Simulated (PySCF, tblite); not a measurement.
# C₅H₄O₂S: deprotonation, part 2 of 3

tblite 0.8.0 and PySCF 2.14.0. Atoms count from 0.

### 8 Relaxing the molecule at PBE0-D3(BJ)/def2-SVP

This step treats C5H3O2S−, `CC(=S)C#CC(=O)[O-]`.

Job settings and geometry (Å):

```
{"job": {"xc": "PBE0", "basis": "def2-SVP", "d3": "d3bj", "grid": 1, "kind": "geom"}, "charge": -1, "multiplicity": 1}
C     -2.274693    -0.714196    -0.145367
C     -1.502923     0.533893     0.174926
S     -2.299251     1.971682     0.385710
C     -0.137744     0.407467     0.309745
C      1.051588     0.260432     0.561358
C      2.524334     0.101586     0.285183
O      3.338138    -0.138124     1.157720
O      2.604380     0.257284    -0.946736
H     -3.338995    -0.494890    -0.203786
H     -2.099685    -1.469233     0.622267
H     -1.934628    -1.123780    -1.097417
```

The log of the run:

```text
step   0  E = -740.06415364  max force = 0.018083
step   1  E = -740.06984414  max force = 0.007079
step   2  E = -740.07062484  max force = 0.009964
step   3  E = -740.07145946  max force = 0.005136
step   4  E = -740.07112374  max force = 0.015396
step   5  E = -740.07184450  max force = 0.001674
step   6  E = -740.07189133  max force = 0.000809
step   7  E = -740.07190234  max force = 0.000522
step   8  E = -740.07190724  max force = 0.000295
optimisation converged
```

It took 2.7 min on 1 thread of Intel Xeon at 2.50GHz, shared host; peak memory 0.6 GiB.

Relaxation path: (the energy doesn't fall at every step)

| step | energy from step 0 (eV) | largest force component (eV/Å) |
| --- | --- | --- |
| 0 | 0.0000 | 0.9299 |
| 1 | -0.1548 | 0.3640 |
| 2 | -0.1761 | 0.5124 |
| 3 | -0.1988 | 0.2641 |
| 4 | -0.1897 | 0.7917 |
| 5 | -0.2093 | 0.0861 |
| 6 | -0.2106 | 0.0416 |
| 7 | -0.2109 | 0.0268 |
| 8 | -0.2110 | 0.0152 |

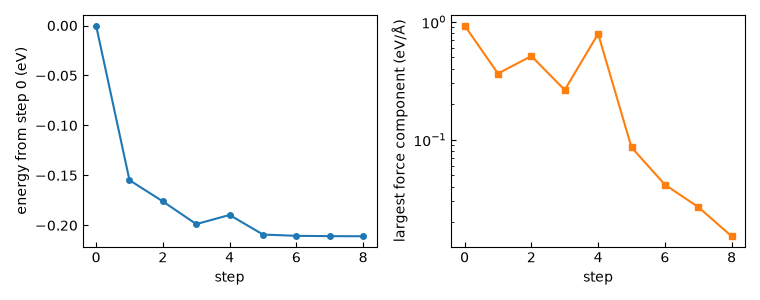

Energy and force, step by step.

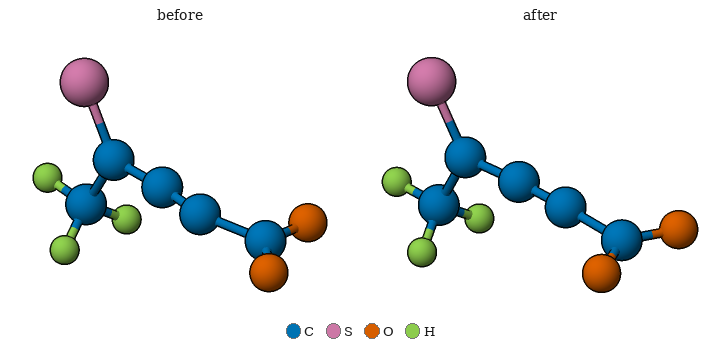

The geometry before (left) and after (right).

Distances of close pairs at the start and the end, largest changes first:

| bond | before (Å) | after (Å) | change (Å) |
| --- | --- | --- | --- |
| C5–O6 | 1.217 | 1.237 | +0.020 |
| C1–C3 | 1.378 | 1.398 | +0.020 |
| C0–H10 | 1.091 | 1.102 | +0.012 |
| C0–H9 | 1.091 | 1.102 | +0.011 |
| C0–H8 | 1.088 | 1.098 | +0.009 |
| C5–O7 | 1.244 | 1.236 | -0.008 |
| C3–C4 | 1.225 | 1.233 | +0.008 |
| C0–C1 | 1.502 | 1.509 | +0.007 |

The next job starts from the end point, and lists it.

| at the end point | value |
| --- | --- |
| rotational constants (GHz, main isotopes) | 4.158, 0.671, 0.640 |

### 9 Single point (C₅H₃O₂S−, CC(=S)C#CC(=O)[O-]): B3LYP-D3(BJ)/ma-def2-SVP

Geometry: PBE0-D3(BJ)/def2-SVP.

Job settings and geometry (Å):

```
{"job": {"kind": "sp", "xc": "B3LYP", "basis": "ma-def2-SVP", "d3": "d3bj", "grid": 2}, "charge": -1, "multiplicity": 1}
C     -2.277086    -0.727376    -0.112212
C     -1.560885     0.567633     0.181605
S     -2.410657     1.962778     0.457749
C     -0.165666     0.487758     0.200915
C      1.056934     0.331070     0.208165
C      2.544414     0.104970     0.234171
O      2.963182    -0.238592     1.346608
O      3.107213     0.283465    -0.851499
H     -3.363856    -0.573608    -0.100093
H     -1.997600    -1.489365     0.633647
H     -1.964850    -1.116239    -1.095316
```

The log of the run:

```text
coarse grid: 11088 points
cycle   1  E = -740.2926568538  dE =  1.213e+00  |g| = 1.103e+00  |ddm| = 1.109e+01
cycle   2  E = -735.4456536317  dE =  4.847e+00  |g| = 3.344e+00  |ddm| = 2.531e+02
cycle   3  E = -740.2332210552  dE = -4.788e+00  |g| = 9.301e-01  |ddm| = 2.516e+02
cycle   4  E = -740.5154677450  dE = -2.822e-01  |g| = 3.631e-01  |ddm| = 8.298e+00
cycle   5  E = -740.5258498071  dE = -1.038e-02  |g| = 2.887e-01  |ddm| = 3.086e+00
cycle   6  E = -740.5503676145  dE = -2.452e-02  |g| = 5.925e-02  |ddm| = 1.144e+00
cycle   7  E = -740.5508364332  dE = -4.688e-04  |g| = 3.829e-02  |ddm| = 2.212e-01
cycle   8  E = -740.5512499641  dE = -4.135e-04  |g| = 7.511e-03  |ddm| = 1.668e-01
cycle   9  E = -740.5512639947  dE = -1.403e-05  |g| = 3.686e-03  |ddm| = 2.722e-02
cycle  10  E = -740.5512684601  dE = -4.465e-06  |g| = 8.072e-04  |ddm| = 2.317e-02
final grid: 106320 points
cycle  11  E = -740.6623896079  dE = -1.864e-05  |g| = 5.404e-03  |ddm| = 1.761e-01
cycle  12  E = -740.6623633854  dE =  2.622e-05  |g| = 1.160e-02  |ddm| = 4.250e-02
cycle  13  E = -740.6623959917  dE = -3.261e-05  |g| = 1.623e-03  |ddm| = 2.730e-02
cycle  14  E = -740.6623966067  dE = -6.150e-07  |g| = 4.501e-04  |ddm| = 3.300e-03
cycle  15  E = -740.6623966456  dE = -3.885e-08  |g| = 1.412e-04  |ddm| = 1.492e-03
cycle  16  E = -740.6623966496  dE = -3.998e-09  |g| = 6.732e-05  |ddm| = 7.163e-04
converged SCF energy = -740.6623966496
```

It took 21 s on 1 thread of Intel Xeon at 2.50GHz, shared host; peak memory 0.6 GiB.

### 10 Single point (C5H4O2S): B3LYP-D3(BJ)/ma-def2-SVP in acetone

Geometry: PBE0-D3(BJ)/def2-SVP.

Job settings and geometry (Å):

```
{"job": {"kind": "sp", "xc": "B3LYP", "basis": "ma-def2-SVP", "d3": "d3bj", "grid": 2, "solvent": "acetone"}, "charge": 0, "multiplicity": 1}
C     -2.332151    -0.738708    -0.078446
C     -1.563527     0.522399     0.168841
S     -2.251802     1.978224     0.440793
C     -0.146199     0.405603     0.174236
C      1.066510     0.288254     0.173741
C      2.502052     0.122566     0.273452
O      3.050026    -0.355945     1.230360
O      3.135118     0.561443    -0.814661
H     -3.408081    -0.527436    -0.105241
H     -2.117033    -1.468472     0.719859
H     -2.015239    -1.201149    -1.027403
H      4.082073     0.411653    -0.662553
```

The log of the run:

```text
final grid: 111696 points
cycle   1  E = -741.1966828873  dE = -8.672e-04  |g| = 5.663e-02  |ddm| = 1.993e+00
cycle   2  E = -741.1939030369  dE =  2.780e-03  |g| = 1.224e-01  |ddm| = 4.226e-01
cycle   3  E = -741.1974680530  dE = -3.565e-03  |g| = 7.493e-03  |ddm| = 2.463e-01
cycle   4  E = -741.1974772765  dE = -9.223e-06  |g| = 4.459e-03  |ddm| = 8.339e-02
cycle   5  E = -741.1974821813  dE = -4.905e-06  |g| = 9.193e-04  |ddm| = 9.682e-03
cycle   6  E = -741.1974823353  dE = -1.540e-07  |g| = 5.717e-04  |ddm| = 3.347e-03
cycle   7  E = -741.1974823972  dE = -6.188e-08  |g| = 1.982e-04  |ddm| = 2.053e-03
cycle   8  E = -741.1974824074  dE = -1.025e-08  |g| = 3.945e-05  |ddm| = 1.201e-03
cycle   9  E = -741.1974824077  dE = -2.885e-10  |g| = 1.590e-05  |ddm| = 4.438e-04
converged SCF energy = -741.1974824077
```

Run time: 27 s. Hardware: 1 thread of Intel Xeon at 2.50GHz, shared host; peak memory 0.69 GiB.

### 11 Single point (C₅H₃O₂S−, CC(=S)C#CC(=O)[O-]): B3LYP-D3(BJ)/ma-def2-SVP in acetone

Geometry: PBE0-D3(BJ)/def2-SVP.

Job settings and geometry (Å):

```
{"job": {"kind": "sp", "xc": "B3LYP", "basis": "ma-def2-SVP", "d3": "d3bj", "grid": 2, "solvent": "acetone"}, "charge": -1, "multiplicity": 1}
C     -2.277086    -0.727376    -0.112212
C     -1.560885     0.567633     0.181605
S     -2.410657     1.962778     0.457749
C     -0.165666     0.487758     0.200915
C      1.056934     0.331070     0.208165
C      2.544414     0.104970     0.234171
O      2.963182    -0.238592     1.346608
O      3.107213     0.283465    -0.851499
H     -3.363856    -0.573608    -0.100093
H     -1.997600    -1.489365     0.633647
H     -1.964850    -1.116239    -1.095316
```

The log of the run:

```text
final grid: 106320 points
cycle   1  E = -740.7464341864  dE = -2.470e-03  |g| = 9.351e-02  |ddm| = 3.204e+00
cycle   2  E = -740.7383514231  dE =  8.083e-03  |g| = 2.006e-01  |ddm| = 5.503e-01
cycle   3  E = -740.7486062329  dE = -1.025e-02  |g| = 1.788e-02  |ddm| = 3.944e-01
cycle   4  E = -740.7486770939  dE = -7.086e-05  |g| = 4.270e-03  |ddm| = 6.584e-02
cycle   5  E = -740.7486807396  dE = -3.646e-06  |g| = 1.523e-03  |ddm| = 5.539e-02
cycle   6  E = -740.7486813345  dE = -5.950e-07  |g| = 6.107e-04  |ddm| = 6.709e-03
cycle   7  E = -740.7486814079  dE = -7.340e-08  |g| = 3.385e-04  |ddm| = 1.983e-03
cycle   8  E = -740.7486814316  dE = -2.362e-08  |g| = 8.618e-05  |ddm| = 1.186e-03
cycle   9  E = -740.7486814334  dE = -1.860e-09  |g| = 2.694e-05  |ddm| = 9.013e-04
converged SCF energy = -740.7486814334
```

Wall time 24 s (1 thread of Intel Xeon at 2.50GHz, shared host); peak memory 0.67 GiB.

### 12 Geometry optimisation with GFN2-xTB

This step treats C₅H₃O₂S−, `C=C([S-])C#CC(=O)O`.

Job settings and geometry (Å):

```
{"job": {"kind": "relax", "xc": "GFN2-xTB", "basis": "xTB"}, "charge": -1, "multiplicity": 1}
C     -2.315900    -0.744800    -0.083700
C     -1.574300     0.531100     0.145800
S     -2.234400     1.970600     0.444000
C     -0.148700     0.420200     0.153600
C      1.063300     0.284400     0.185100
C      2.491100     0.120800     0.264700
O      3.050400    -0.350100     1.219400
O      3.146600     0.570500    -0.809600
H     -2.108000    -1.475300     0.718600
H     -2.024600    -1.203800    -1.022100
H      4.075200     0.407700    -0.669400
```

The log of the run:

```text
step      E/eV     max force
  0    -644.33216    2.904
  1    -644.43820    3.096
  2    -644.50027    1.301
  3    -644.51736    0.844
  4    -644.53220    0.509
  5    -644.56709    0.744
  6    -644.63656    3.159
  7    -644.71112    2.133
  8    -644.84230    1.008
  9    -645.01640    1.719
 10    -645.11666    1.185
 11    -645.25427    1.237
 12    -645.47973    1.353
 13    -645.61664    1.812
 14    -645.78288    1.273
 15    -645.91463    1.524
 16    -646.03509    1.161
 17    -646.11064    0.973
 18    -646.14782    0.730
 19    -646.18908    0.737
 20    -646.22372    0.536
 21    -646.25858    0.529
 22    -646.30643    0.851
 23    -646.36636    1.050
 24    -646.41834    0.814
 25    -646.44360    0.485
 26    -646.46430    1.012
 27    -646.48593    0.597
 28    -646.49775    0.564
 29    -646.51171    0.281
 30    -646.51533    0.271
 31    -646.51999    0.179
 32    -646.52318    0.182
 33    -646.52874    0.343
 34    -646.53677    0.510
 35    -646.54750    0.560
 36    -646.55814    0.455
 37    -646.56652    0.251
 38    -646.57254    0.344
 39    -646.57879    0.342
 40    -646.58890    0.328
 41    -646.59949    0.312
 42    -646.60555    0.274
 43    -646.60999    0.269
 44    -646.61452    0.195
 45    -646.61863    0.209
 46    -646.62235    0.202
 47    -646.62562    0.251
 48    -646.62933    0.183
 49    -646.63260    0.193
 50    -646.63534    0.137
 51    -646.63729    0.105
 52    -646.63838    0.099
 53    -646.63894    0.066
 54    -646.63930    0.053
 55    -646.63954    0.061
 56    -646.63976    0.048
 57    -646.64002    0.041
 58    -646.64026    0.030
 59    -646.64037    0.025
 60    -646.64043    0.021
 61    -646.64047    0.019
 62    -646.64051    0.017
 63    -646.64057    0.018
 64    -646.64064    0.024
 65    -646.64073    0.031
 66    -646.64082    0.031
 67    -646.64094    0.037
 68    -646.64109    0.038
 69    -646.64128    0.038
 70    -646.64146    0.038
 71    -646.64161    0.034
 72    -646.64172    0.025
 73    -646.64181    0.018
 74    -646.64186    0.015
 75    -646.64189    0.014
 76    -646.64191    0.013
 77    -646.64193    0.015
 78    -646.64196    0.015
 79    -646.64199    0.017
 80    -646.64202    0.015
 81    -646.64206    0.017
 82    -646.64210    0.017
 83    -646.64212    0.010
 84    -646.64213    0.008
```

The steps of the relaxation: (not every step is listed)

| step | energy from step 0 (eV) | largest force (eV/Å) |
| --- | --- | --- |
| 0 | 0.0000 | 2.9040 |
| 1 | -0.1060 | 3.0961 |
| 2 | -0.1681 | 1.3006 |
| 3 | -0.1852 | 0.8439 |
| 4 | -0.2000 | 0.5092 |
| 5 | -0.2349 | 0.7440 |
| 6 | -0.3044 | 3.1585 |
| 7 | -0.3790 | 2.1328 |
| 8 | -0.5101 | 1.0075 |
| 15 | -1.5825 | 1.5241 |
| 22 | -1.9743 | 0.8511 |
| 29 | -2.1795 | 0.2806 |
| 36 | -2.2260 | 0.4552 |
| 43 | -2.2778 | 0.2695 |
| 50 | -2.3032 | 0.1368 |
| 57 | -2.3079 | 0.0408 |
| 64 | -2.3085 | 0.0244 |
| 71 | -2.3094 | 0.0338 |
| 78 | -2.3098 | 0.0150 |
| 79 | -2.3098 | 0.0173 |
| 80 | -2.3099 | 0.0154 |
| 81 | -2.3099 | 0.0171 |
| 82 | -2.3099 | 0.0172 |
| 83 | -2.3100 | 0.0099 |
| 84 | -2.3100 | 0.0077 |

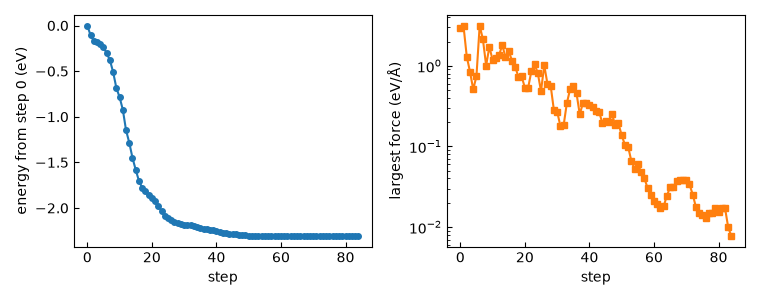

Energy and force, step by step.

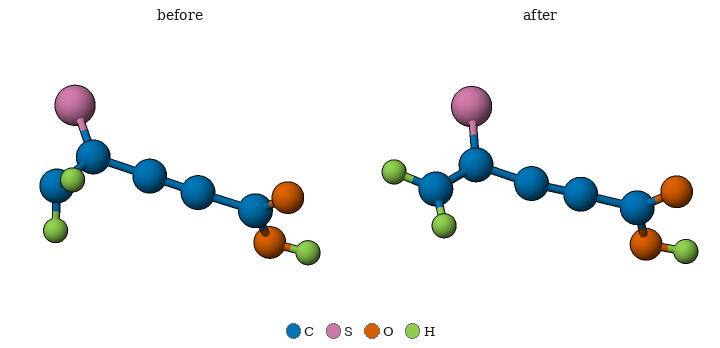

Before and after, at one scale.

Distances of close pairs at the start and the end, largest changes first:

| bond | before (Å) | after (Å) | change (Å) |
| --- | --- | --- | --- |
| C0–C1 | 1.494 | 1.343 | -0.151 |
| C1–S2 | 1.611 | 1.724 | +0.113 |
| C5–O7 | 1.336 | 1.375 | +0.039 |
| C4–C5 | 1.439 | 1.401 | -0.038 |
| C0–H8 | 1.105 | 1.076 | -0.028 |
| C1–C3 | 1.430 | 1.405 | -0.025 |
| C5–O6 | 1.203 | 1.220 | +0.018 |
| O7–H10 | 0.953 | 0.968 | +0.015 |

The end geometry stands in the next job.

### 13 Infrared spectrum with GFN2-xTB

Job settings and geometry (Å):

```
{"job": {"kind": "ir", "xc": "GFN2-xTB", "basis": "xTB"}, "charge": -1, "multiplicity": 1}
C     -2.278896    -0.830119    -0.098695
C     -1.443759     0.174808     0.211148
S     -1.828542     1.785930     0.689756
C     -0.040741     0.101660     0.198621
C      1.173427     0.212365     0.228285
C      2.572524     0.272380     0.274897
O      3.291321     0.008323     1.224777
O      3.132993     0.643733    -0.924535
H     -3.345888    -0.692289    -0.063746
H     -1.905221    -1.800332    -0.389046
H      4.093458     0.654749    -0.805170
```

The log of the run:

```text
mode    cm-1     km/mol
  1      42.1      2.86
  2      76.1      7.87
  3      88.3      1.22
  4     196.6     22.83
  5     207.5      1.96
  6     271.4      4.58
  7     414.3     90.73
  8     458.4     17.31
  9     489.0      2.82
 10     531.5     94.04
 11     547.1      4.47
 12     637.7      0.57
 13     663.4     18.13
 14     672.7     96.82
 15     730.4     27.20
 16     774.5     14.48
 17     973.1    280.01
 18    1073.7    437.86
 19    1154.6     44.19
 20    1264.8    179.32
 21    1395.6     41.66
 22    1602.6     92.59
 23    1698.7   1066.28
 24    2233.0    671.16
 25    3058.0     70.34
 26    3114.5     53.69
 27    3481.0     15.78
ZPE 166.583  H(298)-E 191.819  G(298)-E 77.690 kJ/mol  S 382.79 J/(mol K)
```

The strongest bands and the atoms that carry them (share of the mass-weighted mode):

| cm⁻¹ | km/mol | atoms |
| --- | --- | --- |
| 532 | 94.0 | H10 80 % |
| 673 | 96.8 | C5 60 % |
| 973 | 280.0 | O7 23 %, H8 16 %, C5 16 %, C0 11 % |
| 1074 | 437.9 | C5 18 %, H10 18 %, C1 15 %, O7 15 % |
| 1265 | 179.3 | C5 37 %, C3 13 %, C1 11 %, C4 10 % |
| 1603 | 92.6 | C1 50 %, C0 40 % |
| 1699 | 1066.3 | C5 63 %, O6 31 % |
| 2233 | 671.2 | C4 50 %, C3 48 % |

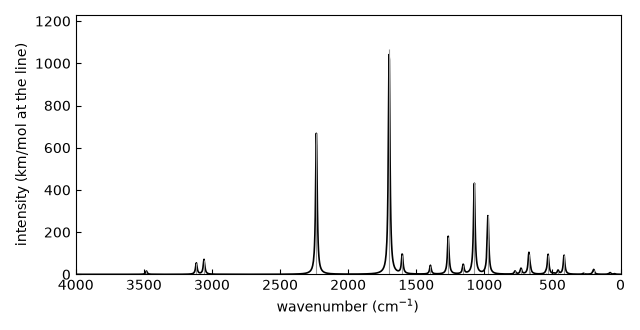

The infrared spectrum from these modes, unscaled. Lines are broadened to a width of 14 cm⁻¹ (Lorentzian).

### 14 Optimising the geometry at PBE0-D3(BJ)/def2-SVP

This step treats C5H3O2S−, `C=C([S-])C#CC(=O)O`.

The job, as its differences from that of step 13:

```diff
@@ -1,2 +1,2 @@
-{"job": {"kind": "ir", "xc": "GFN2-xTB", "basis": "xTB"}, "charge": -1, "multiplicity": 1}
+{"job": {"xc": "PBE0", "basis": "def2-SVP", "d3": "d3bj", "grid": 1, "kind": "geom"}, "charge": -1, "multiplicity": 1}
 C     -2.278896    -0.830119    -0.098695
```

The log of the run:

```text
step   0  E = -740.05354271  max force = 0.025938
step   1  E = -740.05798296  max force = 0.005027
step   2  E = -740.05805006  max force = 0.002803
step   3  E = -740.05815232  max force = 0.001528
step   4  E = -740.05816991  max force = 0.000850
step   5  E = -740.05819133  max force = 0.000829
step   6  E = -740.05820746  max force = 0.000540
step   7  E = -740.05821236  max force = 0.000494
step   8  E = -740.05821369  max force = 0.000218
optimisation converged
```

Wall time 2.5 min (1 thread of Intel Xeon at 2.50GHz, shared host); peak memory 0.54 GiB.

Relaxation path:

| step | energy from step 0 (eV) | largest force component (eV/Å) |
| --- | --- | --- |
| 0 | 0.0000 | 1.3338 |
| 1 | -0.1208 | 0.2585 |
| 2 | -0.1227 | 0.1441 |
| 3 | -0.1254 | 0.0786 |
| 4 | -0.1259 | 0.0437 |
| 5 | -0.1265 | 0.0426 |
| 6 | -0.1269 | 0.0278 |
| 7 | -0.1271 | 0.0254 |
| 8 | -0.1271 | 0.0112 |

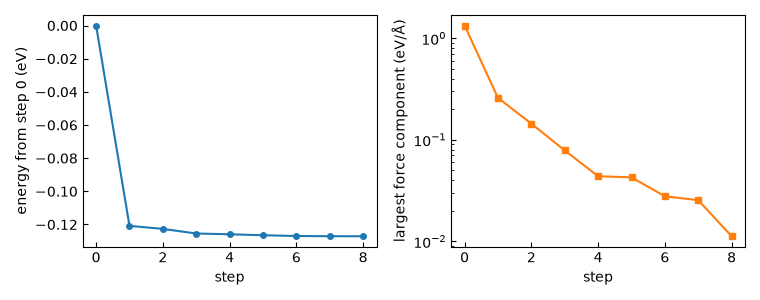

Energy and force, step by step.

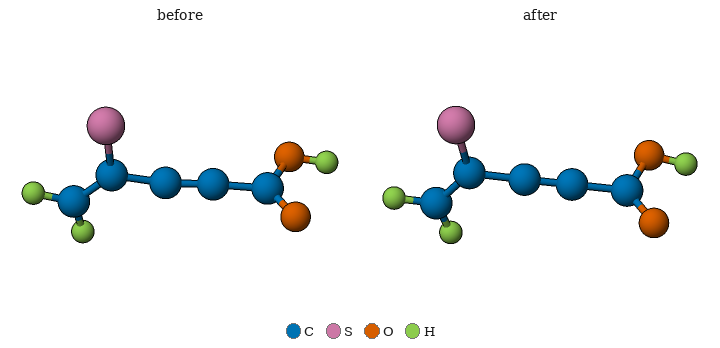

Before and after, at one scale.

Close pairs (by a distance rule), those that changed most:

| bond | before (Å) | after (Å) | change (Å) |
| --- | --- | --- | --- |
| C1–C3 | 1.405 | 1.433 | +0.028 |
| C4–C5 | 1.401 | 1.422 | +0.021 |
| C0–C1 | 1.343 | 1.364 | +0.021 |
| C5–O7 | 1.375 | 1.357 | -0.018 |
| C0–H8 | 1.076 | 1.093 | +0.017 |
| C0–H9 | 1.079 | 1.094 | +0.014 |
| C3–C4 | 1.220 | 1.226 | +0.007 |
| C5–O6 | 1.220 | 1.215 | -0.005 |

The final coordinates are the input of the step that follows.

| at the end point | value |
| --- | --- |
| point group (found at 0.08 Å tolerance) | C1 |
| rotational constants (GHz, main isotopes) | 3.950, 0.701, 0.656 |

### 15 Single point (C₅H₃O₂S−, C=C([S-])C#CC(=O)O): B3LYP-D3(BJ)/ma-def2-SVP

Geometry: PBE0-D3(BJ)/def2-SVP.

Job settings and geometry (Å):

```
{"job": {"kind": "sp", "xc": "B3LYP", "basis": "ma-def2-SVP", "d3": "d3bj", "grid": 2}, "charge": -1, "multiplicity": 1}
C     -2.198983    -0.852973    -0.115550
C     -1.503119     0.266858     0.233565
S     -2.077166     1.822461     0.718114
C     -0.070220     0.233204     0.225728
C      1.155965     0.226515     0.220948
C      2.578150     0.226291     0.247752
O      3.291383    -0.181964     1.142651
O      3.129275     0.737111    -0.882212
H     -3.292075    -0.827957    -0.115378
H     -1.686305    -1.777797    -0.395503
H      4.082356     0.669566    -0.723555
```

The log of the run:

```text
coarse grid: 11088 points
cycle   1  E = -740.3164442507  dE =  1.260e+00  |g| = 9.935e-01  |ddm| = 1.731e+01
cycle   2  E = -739.7950013964  dE =  5.214e-01  |g| = 1.854e+00  |ddm| = 1.666e+01
cycle   3  E = -740.5049301728  dE = -7.099e-01  |g| = 3.657e-01  |ddm| = 1.520e+01
cycle   4  E = -740.5342635168  dE = -2.933e-02  |g| = 1.042e-01  |ddm| = 1.652e+00
cycle   5  E = -740.5359806842  dE = -1.717e-03  |g| = 4.216e-02  |ddm| = 4.352e-01
cycle   6  E = -740.5364391436  dE = -4.585e-04  |g| = 1.432e-02  |ddm| = 2.699e-01
cycle   7  E = -740.5364863778  dE = -4.723e-05  |g| = 5.291e-03  |ddm| = 4.227e-02
cycle   8  E = -740.5364924212  dE = -6.043e-06  |g| = 1.705e-03  |ddm| = 2.703e-02
final grid: 106320 points
cycle   9  E = -740.6464559747  dE = -2.058e-05  |g| = 5.068e-03  |ddm| = 1.431e-01
cycle  10  E = -740.6464332029  dE =  2.277e-05  |g| = 1.040e-02  |ddm| = 7.400e-02
cycle  11  E = -740.6464624677  dE = -2.926e-05  |g| = 1.416e-03  |ddm| = 4.675e-02
cycle  12  E = -740.6464629913  dE = -5.236e-07  |g| = 3.394e-04  |ddm| = 5.619e-03
cycle  13  E = -740.6464630188  dE = -2.753e-08  |g| = 1.451e-04  |ddm| = 1.883e-03
cycle  14  E = -740.6464630229  dE = -4.111e-09  |g| = 6.266e-05  |ddm| = 5.350e-04
converged SCF energy = -740.6464630229
```

Wall time 22 s (1 thread of Intel Xeon at 2.50GHz, shared host); peak memory 0.6 GiB.

(Part 2 of 3 ends here.)
